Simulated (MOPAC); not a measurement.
**Single-point calculation of GeH₃O₂ (charge +1)**

- system: GeH₃O₂, charge +1
- method: MNDO, closed shell (MOPAC 23.2.5)

The geometry was optimised with MNDO.

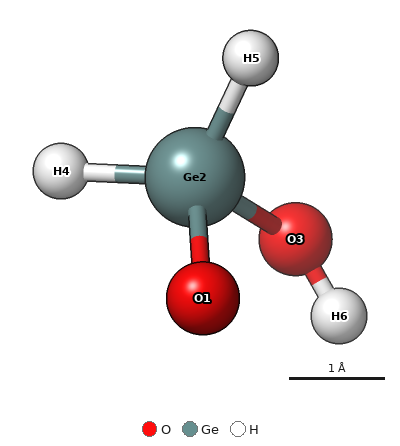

Fig. 1: The structure as given in the input (ball-and-stick view, seen at a tilt; atoms are numbered from 1 in the order of the input). Sticks mark near contacts.

**Input (job.mop)**
```
CHARGE=1 1SCF DISP MNDO AUX(PRECISION=6) THREADS=1
GeH3O2, MNDO

O -1.602798 1 -0.482060 1 0.639535 1
Ge -0.255954 1 0.206170 1 -0.366526 1
O 1.188777 1 -0.023292 1 0.667913 1
H -0.137266 1 -0.625561 1 -1.599114 1
H -0.521305 1 1.662260 1 -0.552497 1
H 1.193492 1 -0.414258 1 1.511221 1
```

Launched with:
```bash
mopac job.mop
```

**The program's output**
```
MOPAC v23.2.5
MNDO CALCULATION RESULTS

 *  MNDO       - The MNDO Hamiltonian to be used
 *
 *
 *
 *                 CHARGE ON SYSTEM = +1
 *
 *
 *
 *  1SCF       - DO 1 SCF AND THEN STOP
 *  THREADS=1  - MULTI-THREADING NOT USED
 *  AUX        - OUTPUT AUXILIARY INFORMATION
 *  DISP       - PRINT DISPERSION AND HYDROGEN BOND ENERGIES
CHARGE=1 1SCF DISP MNDO AUX(PRECISION=6) THREADS=1
 GeH3O2, MNDO

   ATOM   CHEMICAL          X               Y               Z
  NUMBER   SYMBOL      (ANGSTROMS)     (ANGSTROMS)     (ANGSTROMS)

     1       O         -1.60279800  *  -0.48206000  *   0.63953500  *
     2      Ge         -0.25595400  *   0.20617000  *  -0.36652600  *
     3       O          1.18877700  *  -0.02329200  *   0.66791300  *
     4       H         -0.13726600  *  -0.62556100  *  -1.59911400  *
     5       H         -0.52130500  *   1.66226000  *  -0.55249700  *
     6       H          1.19349200  *  -0.41425800  *   1.51122100  *

          CARTESIAN COORDINATES

    NO.       ATOM           X           Y           Z

     1         O         -1.6028     -0.4821      0.6395
     2        Ge         -0.2560      0.2062     -0.3665
     3         O          1.1888     -0.0233      0.6679
     4         H         -0.1373     -0.6256     -1.5991
     5         H         -0.5213      1.6623     -0.5525
     6         H          1.1935     -0.4143      1.5112

           Empirical Formula: H3 O2 Ge  =     6 atoms

      MOLECULAR POINT GROUP   :   Cs

      RHF CALCULATION, NO. OF DOUBLY OCCUPIED LEVELS = 9

 -------------------------------------------------------------------------------
 CHARGE=1 1SCF DISP MNDO AUX(PRECISION=6) THREADS=1
 GeH3O2, MNDO

     1SCF WAS SPECIFIED, SO BFGS WAS NOT USED
     SCF FIELD WAS ACHIEVED

                              MNDO CALCULATION

          FINAL HEAT OF FORMATION =        246.64665 KCAL/MOL =    1031.96959 KJ/MOL

          TOTAL ENERGY            =     -17360.75928 KCAL/MOL = ELECTRONIC ENERGY + CORE-CORE REPULSION
          ENERGY OF ATOMS         =      17607.40593 KCAL/MOL
                              SUM =        246.64665 KCAL/MOL
          DISPERSION ENERGY       =          0.00000 KCAL/MOL
                              SUM =        246.64665 KCAL/MOL = FINAL HEAT OF FORMATION

          TOTAL ENERGY            =       -752.83378 EV
          ELECTRONIC ENERGY       =      -1572.18113 EV
          CORE-CORE REPULSION     =        819.34736 EV
          COSMO AREA              =         95.40 SQUARE ANGSTROMS
          COSMO VOLUME            =         81.33 CUBIC ANGSTROMS

          IONIZATION POTENTIAL    =         17.063162 EV
          HOMO LUMO ENERGIES (EV) =        -17.063-11.378
          NO. OF FILLED LEVELS    =          9
          MOLECULAR WEIGHT        =        107.6125         POINT GROUP:  Cs

          MOLECULAR DIMENSIONS (Angstroms)

            Atom       Atom       Distance
            H     6    H     5     3.39284
            O     1    H     4     2.62596
            O     3    O     1     1.91163

          SCF CALCULATIONS        =          1

          WALL-CLOCK TIME         =      0.008 SECONDS
          COMPUTATION TIME        =      0.009 SECONDS

   ATOM   CHEMICAL          X               Y               Z
  NUMBER   SYMBOL      (ANGSTROMS)     (ANGSTROMS)     (ANGSTROMS)

     1       O         -1.60279800  *  -0.48206000  *   0.63953500  *
     2      Ge         -0.25595400  *   0.20617000  *  -0.36652600  *
     3       O          1.18877700  *  -0.02329200  *   0.66791300  *
     4       H         -0.13726600  *  -0.62556100  *  -1.59911400  *
     5       H         -0.52130500  *   1.66226000  *  -0.55249700  *
     6       H          1.19349200  *  -0.41425800  *   1.51122100  *

                             CARTESIAN COORDINATES

   1    O       -1.602798000    -0.482060000     0.639535000
   2   Ge       -0.255954000     0.206170000    -0.366526000
   3    O        1.188777000    -0.023292000     0.667913000
   4    H       -0.137266000    -0.625561000    -1.599114000
   5    H       -0.521305000     1.662260000    -0.552497000
   6    H        1.193492000    -0.414258000     1.511221000

           Empirical Formula: H3 O2 Ge  =     6 atoms

      MOLECULAR POINT GROUP   :   Cs

                  EIGENVALUES
 -45.18638 -43.51664 -23.55489 -22.59758 -21.53354 -20.47140 -19.44778 -18.02388
 -17.06316 -11.37791  -5.59003  -4.45801  -4.12416  -3.26841   1.86373

              NET ATOMIC CHARGES AND DIPOLE CONTRIBUTIONS

  ATOM NO.   TYPE          CHARGE      No. of ELECS.   s-Pop       p-Pop
    1          O          -0.004157        6.0042     1.93660     4.06756
    2         Ge           1.611734        2.3883     0.86496     1.52330
    3          O          -0.631747        6.6317     1.79621     4.83553
    4          H          -0.110353        1.1104     1.11035
    5          H          -0.110025        1.1100     1.11003
    6          H           0.244547        0.7555     0.75545
 DIPOLE           X         Y         Z       TOTAL
 POINT-CHG.    -2.706     0.308    -1.680     3.199
 HYBRID        -0.056    -0.442     0.935     1.036
 SUM           -2.762    -0.134    -0.744     2.863

          ATOMIC ORBITAL ELECTRON POPULATIONS

     Atom    s        px        py        pz
    1  O   1.93660   1.78854   0.65091   1.62811
    2 Ge   0.86496   0.40803   0.57728   0.53799
    3  O   1.79621   1.65881   1.81298   1.36374
    4  H   1.11035
    5  H   1.11003
    6  H   0.75545

 *                    *
 * JOB ENDED NORMALLY *
 *                    *

 TOTAL JOB TIME:             0.02 SECONDS

 == MOPAC DONE ==
```

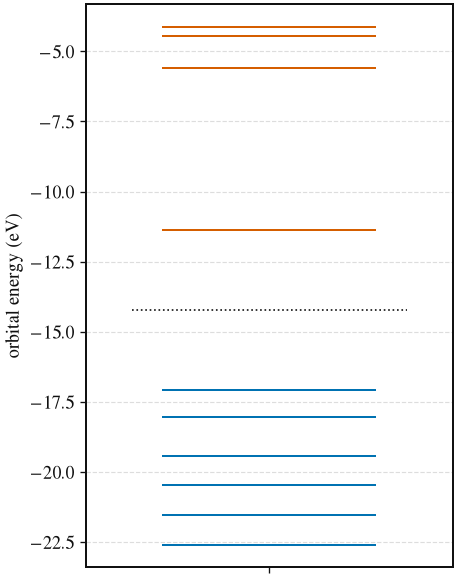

Fig. 2: Orbital energies near the frontier; the dotted line parts filled from empty levels, and levels within 0.02 eV of each other stand side by side. Highest filled −17.06 eV, lowest empty −11.38 eV, 5.68 eV apart.

**Summary**

```tsv
quantity	value
outcome	converged
total energy	−27.666131 hartree
dispersion energy	0.000000 hartree
heat of formation	246.65 kcal/mol
basis functions	15
HOMO	−17.06 eV
LUMO	−11.38 eV
hardware	1 thread of AMD EPYC (Zen 3), 192 GiB of memory available, shared host
peak memory	0.082 GiB
```

**Notes**

MOPAC's energies along a path are heats of formation.
